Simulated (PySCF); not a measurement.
# BCl3 (boron trichloride): levels of theory compared

Aim: a comparison of 6 runs (HF/def2-SVPD, B3LYP/6-31G*, PBE0/cc-pVDZ, B3LYP/6-311+G**, PBE0/def2-TZVP) of BCl3 (boron trichloride). Input form: a Python script.

The calculation is run with PySCF 2.14.0.

## Step 1: The structure to begin with

BCl3: 4 atoms, total charge 0, spin state singlet. SMILES: `ClB(Cl)Cl`. Geometry: relaxed at PBE0-D4/def2-TZVP.

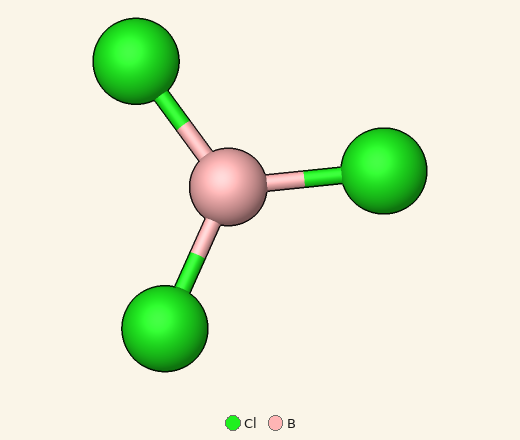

The structure, seen from a chosen angle (chlorine green, boron pink).

## Step 2: Energy and forces at HF/def2-SVPD (run 1)

job.py reads:

```python
from pyscf import gto, scf

mol = gto.M(
    atom='''
Cl    -0.487398     0.975930     3.096014
B      0.000000     0.000000    -0.000019
Cl     1.780141    -2.689194    -0.612271
Cl    -1.292762     1.713245    -2.483705
''',
    basis='def2-svpd',
    unit='bohr',
    verbose=3,
    charge=0,
    max_memory=1860,
    spin=0,
)

calc0 = scf.RHF(mol)
calc0.conv_tol = 1e-10
calc0.kernel()
if not calc0.converged:
    calc0 = calc0.newton().run(calc0.mo_coeff, calc0.mo_occ)

etot = calc0.e_tot
print('Final energy', etot)
grad = calc0.nuc_grad_method().kernel()
dip = calc0.dip_moment()
pop, q = calc0.mulliken_pop()
```

Run with:

```sh
$ OMP_NUM_THREADS=1 python job.py
```

The program printed:

```text
converged SCF energy = -1402.87371110698
Final energy -1402.8737111069777
--------------- RHF gradients ---------------
         x                y                z
0 Cl     0.0013593208    -0.0027229210    -0.0086416306
1 B    -0.0000043811     0.0000073018    -0.0000082071
2 Cl    -0.0049651954     0.0075003119     0.0017091263
3 Cl     0.0036102556    -0.0047846927     0.0069407114
----------------------------------------------
Dipole moment(X, Y, Z, Debye): -0.00005,  0.00008, -0.00012
 ** Mulliken pop  **
pop of  0 Cl 1s           1.99938
pop of  0 Cl 2s           1.99102
pop of  0 Cl 3s           1.21703
pop of  0 Cl 4s           0.72620
pop of  0 Cl 5s           0.07669
pop of  0 Cl 2px          1.98116
pop of  0 Cl 2py          1.98128
pop of  0 Cl 2pz          1.97827
pop of  0 Cl 3px          0.73326
pop of  0 Cl 3py          0.74100
pop of  0 Cl 3pz          0.63147
pop of  0 Cl 4px          1.13910
pop of  0 Cl 4py          1.13266
pop of  0 Cl 4pz          0.88829
pop of  0 Cl 5px          0.07284
pop of  0 Cl 5py          0.07654
pop of  0 Cl 5pz          0.08417
pop of  0 Cl 3dxy         0.00056
pop of  0 Cl 3dyz         0.00709
pop of  0 Cl 3dz^2        0.01369
pop of  0 Cl 3dxz         0.00469
pop of  0 Cl 3dx2-y2      0.00057
pop of  0 Cl 4dxy         0.00254
pop of  0 Cl 4dyz         0.00659
pop of  0 Cl 4dz^2        0.00543
pop of  0 Cl 4dxz         0.00741
pop of  0 Cl 4dx2-y2      0.00252
pop of  1 B 1s            1.98908
pop of  1 B 2s            0.82491
pop of  1 B 3s           -0.34525
pop of  1 B 4s           -0.27987
pop of  1 B 2px           0.33363
pop of  1 B 2py           0.47451
pop of  1 B 2pz           0.59133
pop of  1 B 3px          -0.00724
pop of  1 B 3py          -0.04676
pop of  1 B 3pz          -0.07953
pop of  1 B 3dxy          0.02370
pop of  1 B 3dyz          0.04833
pop of  1 B 3dz^2         0.04818
pop of  1 B 3dxz          0.03393
pop of  1 B 3dx2-y2       0.02225
pop of  1 B 4dxy         -0.00700
pop of  1 B 4dyz         -0.04141
pop of  1 B 4dz^2        -0.03447
pop of  1 B 4dxz         -0.03166
pop of  1 B 4dx2-y2      -0.02100
pop of  2 Cl 1s           1.99938
pop of  2 Cl 2s           1.99102
pop of  2 Cl 3s           1.21703
pop of  2 Cl 4s           0.72620
pop of  2 Cl 5s           0.07669
pop of  2 Cl 2px          1.98003
pop of  2 Cl 2py          1.97886
pop of  2 Cl 2pz          1.98182
pop of  2 Cl 3px          0.69099
pop of  2 Cl 3py          0.65045
pop of  2 Cl 3pz          0.76430
pop of  2 Cl 4px          1.05196
pop of  2 Cl 4py          0.94598
pop of  2 Cl 4pz          1.16211
pop of  2 Cl 5px          0.07451
pop of  2 Cl 5py          0.08011
pop of  2 Cl 5pz          0.07895
pop of  2 Cl 3dxy         0.01114
pop of  2 Cl 3dyz         0.00363
pop of  2 Cl 3dz^2        0.00454
pop of  2 Cl 3dxz         0.00175
pop of  2 Cl 3dx2-y2      0.00553
pop of  2 Cl 4dxy         0.00495
pop of  2 Cl 4dyz         0.00622
pop of  2 Cl 4dz^2        0.00193
pop of  2 Cl 4dxz         0.00379
pop of  2 Cl 4dx2-y2      0.00759
pop of  3 Cl 1s           1.99938
pop of  3 Cl 2s           1.99102
pop of  3 Cl 3s           1.21703
pop of  3 Cl 4s           0.72620
pop of  3 Cl 5s           0.07669
pop of  3 Cl 2px          1.98061
pop of  3 Cl 2py          1.98051
pop of  3 Cl 2pz          1.97959
pop of  3 Cl 3px          0.71258
pop of  3 Cl 3py          0.71241
pop of  3 Cl 3pz          0.68075
pop of  3 Cl 4px          1.09647
pop of  3 Cl 4py          1.07370
pop of  3 Cl 4pz          0.98985
pop of  3 Cl 5px          0.07366
pop of  3 Cl 5py          0.07767
pop of  3 Cl 5pz          0.08223
pop of  3 Cl 3dxy         0.00310
pop of  3 Cl 3dyz         0.00985
pop of  3 Cl 3dz^2        0.00497
pop of  3 Cl 3dxz         0.00665
pop of  3 Cl 3dx2-y2      0.00201
pop of  3 Cl 4dxy         0.00435
pop of  3 Cl 4dyz         0.00346
pop of  3 Cl 4dz^2        0.00755
pop of  3 Cl 4dxz         0.00451
pop of  3 Cl 4dx2-y2      0.00462
 ** Mulliken atomic charges  **
charge of    0Cl =     -0.50145
charge of    1B =      1.50434
charge of    2Cl =     -0.50146
charge of    3Cl =     -0.50143
```

Run time: 24 s. Hardware: 1 thread of Intel Xeon at 2.50GHz (Skylake/Cascade Lake), shared host; peak memory 0.22 GiB.

## Step 3: Energy and gradient at B3LYP/6-31G(d) (spherical functions) (run 2)

mol.xyz reads:

```xyz
4

Cl    -0.257920     0.516440     1.638340
B      0.000000     0.000000    -0.000010
Cl     0.942010    -1.423060    -0.324000
Cl    -0.684100     0.906610    -1.314320
```

input.py reads:

```python
from pyscf import gto, dft

mol = gto.M(
    atom='mol.xyz',
    max_memory=1860,
    spin=0,
    charge=0,
    basis='6-31g*',
    verbose=3,
)

mf = dft.RKS(mol, xc='b3lyp')
mf.grids.level = 5
mf.conv_tol = 1e-10
mf.kernel()
if not mf.converged:
    mf = mf.newton().run(mf.mo_coeff, mf.mo_occ)

energy = mf.e_tot
print('Final energy', energy)
grad = mf.nuc_grad_method().kernel()
mf.analyze()
```

Run with:

```sh
$ OMP_NUM_THREADS=1 python input.py
```

The program printed:

```text
converged SCF energy = -1405.5519667886
Final energy -1405.5519667886042
--------------- RKS gradients ---------------
         x                y                z
0 Cl     0.0012990701    -0.0025979827    -0.0082515335
1 B    -0.0000040968     0.0000072503    -0.0000075070
2 Cl    -0.0047417023     0.0071602322     0.0016345428
3 Cl     0.0034472397    -0.0045646903     0.0066274850
----------------------------------------------
**** MO energy ****
MO #1   energy= -101.551450985588  occ= 2
MO #2   energy= -101.551448091386  occ= 2
MO #3   energy= -101.551418647514  occ= 2
MO #4   energy= -9.48597392022591  occ= 2
MO #5   energy= -9.48597083104152  occ= 2
MO #6   energy= -9.48588938663816  occ= 2
MO #7   energy= -7.24659183825252  occ= 2
MO #8   energy= -7.24658680321226  occ= 2
MO #9   energy= -7.24658481418662  occ= 2
MO #10  energy= -7.24123837226329  occ= 2
MO #11  energy= -7.24123488529049  occ= 2
MO #12  energy= -7.2412270583373   occ= 2
MO #13  energy= -7.23920014400723  occ= 2
MO #14  energy= -7.23919178114005  occ= 2
MO #15  energy= -7.23918930433736  occ= 2
MO #16  energy= -6.8994616378153   occ= 2
MO #17  energy= -0.902786938571313 occ= 2
MO #18  energy= -0.852329720453525 occ= 2
MO #19  energy= -0.852324905056877 occ= 2
MO #20  energy= -0.534431021174538 occ= 2
MO #21  energy= -0.46224017236082  occ= 2
MO #22  energy= -0.462237791203965 occ= 2
MO #23  energy= -0.415649546975067 occ= 2
MO #24  energy= -0.355940835041864 occ= 2
MO #25  energy= -0.355938692061933 occ= 2
MO #26  energy= -0.349976510218735 occ= 2
MO #27  energy= -0.34997338373074  occ= 2
MO #28  energy= -0.321699616357393 occ= 2
MO #29  energy= -0.0655025416879613 occ= 0
MO #30  energy= 0.0425739773211606 occ= 0
MO #31  energy= 0.102164658701294  occ= 0
MO #32  energy= 0.102170390849908  occ= 0
MO #33  energy= 0.278659857092501  occ= 0
MO #34  energy= 0.343857173752139  occ= 0
MO #35  energy= 0.343861991958238  occ= 0
MO #36  energy= 0.373010439328811  occ= 0
MO #37  energy= 0.385140168285212  occ= 0
MO #38  energy= 0.385142477346251  occ= 0
MO #39  energy= 0.409917443266669  occ= 0
MO #40  energy= 0.427520449837186  occ= 0
MO #41  energy= 0.427521976793323  occ= 0
MO #42  energy= 0.454008449901169  occ= 0
MO #43  energy= 0.454010829584591  occ= 0
MO #44  energy= 0.491174031646319  occ= 0
MO #45  energy= 0.504729650910674  occ= 0
MO #46  energy= 0.631116263858169  occ= 0
MO #47  energy= 0.652246580311475  occ= 0
MO #48  energy= 0.652250220663244  occ= 0
MO #49  energy= 0.694597142519874  occ= 0
MO #50  energy= 0.694603192426749  occ= 0
MO #51  energy= 0.838496323694538  occ= 0
MO #52  energy= 0.840169588772219  occ= 0
MO #53  energy= 0.840172693952453  occ= 0
MO #54  energy= 0.842147712745506  occ= 0
MO #55  energy= 0.842150592513127  occ= 0
MO #56  energy= 0.863229249393626  occ= 0
MO #57  energy= 0.878215919970844  occ= 0
MO #58  energy= 0.974456818807373  occ= 0
MO #59  energy= 0.980013589328102  occ= 0
MO #60  energy= 0.980025042007543  occ= 0
MO #61  energy= 1.05070685062687   occ= 0
MO #62  energy= 1.21210005358736   occ= 0
MO #63  energy= 1.21210576310515   occ= 0
MO #64  energy= 1.43756895795319   occ= 0
MO #65  energy= 1.43758122541193   occ= 0
MO #66  energy= 1.72034842418198   occ= 0
MO #67  energy= 1.83771686649677   occ= 0
MO #68  energy= 1.83773330359964   occ= 0
 ** Mulliken atomic charges  **
charge of    0Cl =     -0.01494
charge of    1B =      0.04482
charge of    2Cl =     -0.01495
charge of    3Cl =     -0.01492
Dipole moment(X, Y, Z, Debye): -0.00005,  0.00008, -0.00011
```

Wall time 45 s (1 thread of Intel Xeon at 2.50GHz (Skylake/Cascade Lake), shared host); peak memory 0.67 GiB.

Runs 3 to 4 aren't shown in full; the table further down has their settings and results.

## Step 4: Energy and forces at B3LYP/6-311+G(d,p) (run 5)

input.py reads:

```python
# ClB(Cl)Cl
from pyscf import gto, dft

mol = gto.M(
    atom='''
Cl      -0.257920       0.516440       1.638340
B        0.000000       0.000000      -0.000010
Cl       0.942010      -1.423060      -0.324000
Cl      -0.684100       0.906610      -1.314320
''',
    verbose=3,
    spin=0,
    charge=0,
    max_memory=1860,
    basis='6-311+g**',
)

calc0 = dft.RKS(mol, xc='b3lyp')
calc0.grids.level = 5
calc0.conv_tol = 1e-10
calc0.kernel()
if not calc0.converged:
    calc0 = calc0.newton().run(calc0.mo_coeff, calc0.mo_occ)

energy = calc0.e_tot
print('E(%s) = %.9f' % ('B3LYP', energy))
grad = calc0.nuc_grad_method().kernel()
calc0.analyze()
```

Run with:

```sh
$ OMP_NUM_THREADS=1 python input.py
```

The program printed:

```text
converged SCF energy = -1405.65692877044
[... 10 lines left out ...]
MO #2   energy= -101.577734702484  occ= 2
[... 9 lines left out ...]
MO #12  energy= -7.25100642323014  occ= 2
[... 9 lines left out ...]
MO #22  energy= -0.467126822601768 occ= 2
[... 9 lines left out ...]
MO #32  energy= 0.0255664360808515 occ= 0
[... 9 lines left out ...]
MO #42  energy= 0.126505822600534  occ= 0
[... 9 lines left out ...]
MO #52  energy= 0.410297497545693  occ= 0
[... 9 lines left out ...]
MO #62  energy= 0.551149979694713  occ= 0
[... 9 lines left out ...]
MO #72  energy= 0.875184473802844  occ= 0
[... 9 lines left out ...]
MO #82  energy= 1.40652950700688   occ= 0
[... 9 lines left out ...]
MO #92  energy= 2.32545448759701   occ= 0
[... 9 lines left out ...]
MO #102 energy= 25.8091524868303   occ= 0
[... 9 lines left out ...]
MO #112 energy= 215.770634142894   occ= 0
[... 5 lines left out ...]
Dipole moment(X, Y, Z, Debye): -0.00006,  0.00009, -0.00011
```

It took 72 s on 1 thread of Intel Xeon at 2.50GHz (Skylake/Cascade Lake), shared host; peak memory 1.1 GiB.

## Step 5: Energy and gradient at PBE0/def2-TZVP (run 6)

geometry.xyz reads:

```xyz
4

Cl    -0.257920     0.516440     1.638340
B      0.000000     0.000000    -0.000010
Cl     0.942010    -1.423060    -0.324000
Cl    -0.684100     0.906610    -1.314320
```

job.py reads:

```python
# ClB(Cl)Cl
import pyscf.grad
from pyscf import gto, dft

system = gto.M(
    atom='geometry.xyz',
    verbose=4,
    max_memory=1860,
    basis='def2-tzvp',
)

mf = dft.RKS(system, xc='pbe0')
mf.grids.level = 5
mf.conv_tol = 1e-10
mf.kernel()
if not mf.converged:
    mf = mf.newton().run(mf.mo_coeff, mf.mo_occ)

e_tot = mf.e_tot
print(f'total energy: {e_tot:.8f} hartree')
grad = mf.Gradients().kernel()
dip = mf.dip_moment()
pop, q = mf.mulliken_pop()
```

Run with:

```sh
$ OMP_NUM_THREADS=1 python job.py
```

The program printed:

```text
PySCF version 2.14.0

[INPUT] num. atoms = 4
[INPUT] num. electrons = 56
[INPUT] charge = 0
[INPUT] spin (= nelec alpha-beta = 2S) = 0
[INPUT] symmetry False subgroup None
[INPUT] Mole.unit = angstrom
[INPUT] Symbol           X                Y                Z      unit          X                Y                Z       unit  Magmom
[INPUT]  1 Cl    -0.257920000000   0.516440000000   1.638340000000 AA   -0.487398162048   0.975930159770   3.096013898920 Bohr   0.0
[INPUT]  2 B      0.000000000000   0.000000000000  -0.000010000000 AA    0.000000000000   0.000000000000  -0.000018897261 Bohr   0.0
[INPUT]  3 Cl     0.942010000000  -1.423060000000  -0.324000000000 AA    1.780140906602  -2.689193658824  -0.612271264359 Bohr   0.0
[INPUT]  4 Cl    -0.684100000000   0.906610000000  -1.314320000000 AA   -1.292761641815   1.713244601792  -2.483704840038 Bohr   0.0

nuclear repulsion = 230.173161863248
number of shells = 50
number of NR pGTOs = 235
number of NR cGTOs = 142
basis = def2-tzvp
ecp = {}

[... 50 lines left out ...]
converged SCF energy = -1405.13595263321
total energy: -1405.13595263 hartree
[... 11 lines left out ...]
Dipole moment(X, Y, Z, Debye): -0.00005,  0.00008, -0.00011
[... 108 lines left out ...]
pop of  3 Cl 3s           1.52194
pop of  3 Cl 4s           1.13215
pop of  3 Cl 5s           0.80035
pop of  3 Cl 2px          1.39740
pop of  3 Cl 2py          1.39751
pop of  3 Cl 2pz          1.39479
pop of  3 Cl 3px          0.55619
pop of  3 Cl 3py          0.55590
pop of  3 Cl 3pz          0.55708
pop of  3 Cl 4px          0.37786
pop of  3 Cl 4py          0.37917
pop of  3 Cl 4pz          0.36576
pop of  3 Cl 5px          0.96257
pop of  3 Cl 5py          0.96108
pop of  3 Cl 5pz          0.91940
pop of  3 Cl 6px          0.46651
pop of  3 Cl 6py          0.44849
pop of  3 Cl 6pz          0.38998
pop of  3 Cl 3dxy         0.00150
pop of  3 Cl 3dyz         0.00425
pop of  3 Cl 3dz^2        0.00240
pop of  3 Cl 3dxz         0.00290
pop of  3 Cl 3dx2-y2      0.00091
pop of  3 Cl 4dxy         0.00415
pop of  3 Cl 4dyz         0.00940
pop of  3 Cl 4dz^2        0.00782
pop of  3 Cl 4dxz         0.00704
pop of  3 Cl 4dx2-y2      0.00320
pop of  3 Cl 4f-3         0.00013
pop of  3 Cl 4f-2         0.00071
pop of  3 Cl 4f-1         0.00080
pop of  3 Cl 4f+0         0.00054
pop of  3 Cl 4f+1         0.00052
pop of  3 Cl 4f+2         0.00050
pop of  3 Cl 4f+3         0.00016
 ** Mulliken atomic charges  **
charge of    0Cl =     -0.07822
charge of    1B =      0.23464
charge of    2Cl =     -0.07822
charge of    3Cl =     -0.07820
```

Wall time 2.3 min (1 thread of Intel Xeon at 2.50GHz (Skylake/Cascade Lake), shared host); peak memory 1.6 GiB.

## Step 6: All runs side by side

| run | level | integration grid | Cartesian functions | energy (Eh) | dipole moment (D) | HOMO energy (eV) | LUMO energy (eV) | wall time |
| --- | --- | --- | --- | --- | --- | --- | --- | --- |
| 1 | HF/def2-SVPD | – | no | -1402.873711 | 0.00 | -12.51 | 1.42 | 24 s |
| 2 | B3LYP/6-31G* (spherical functions) | 5 | no | -1405.551967 | 0.00 | -8.75 | -1.78 | 45 s |
| 3 | PBE0/cc-pVDZ | 5 | no | -1405.104597 | 0.00 | -9.03 | -1.50 | 40 s |
| 4 | B3LYP/6-31G* (Cartesian functions) | 5 | yes | -1405.562245 | 0.00 | -8.75 | -1.78 | 44 s |
| 5 | B3LYP/6-311+G** | 5 | no | -1405.656929 | 0.00 | -8.88 | -1.95 | 72 s |
| 6 | PBE0/def2-TZVP | 5 | no | -1405.135953 | 0.00 | -9.09 | -1.69 | 2.3 min |

## Step 7: Outcome

| quantity | value |
| --- | --- |
| run 6: total energy | -1405.13595 Eh |
| run 6: dipole moment | 0.00 D |
| run 6: HOMO energy | -9.09 eV |
| run 6: LUMO energy | -1.69 eV |
| run 6: HOMO–LUMO gap | 7.40 eV |
| run 6: largest force on an atom | 0.011 eV/Å |

What this shows: The HOMO–LUMO gap runs from 6.94 eV (B3LYP/6-311+G**) to 13.93 eV (HF/def2-SVPD). The two ends differ in method and basis. Totals of different functionals can't be ranked against each other. All runs together took 6 min, the longest 2.3 min.
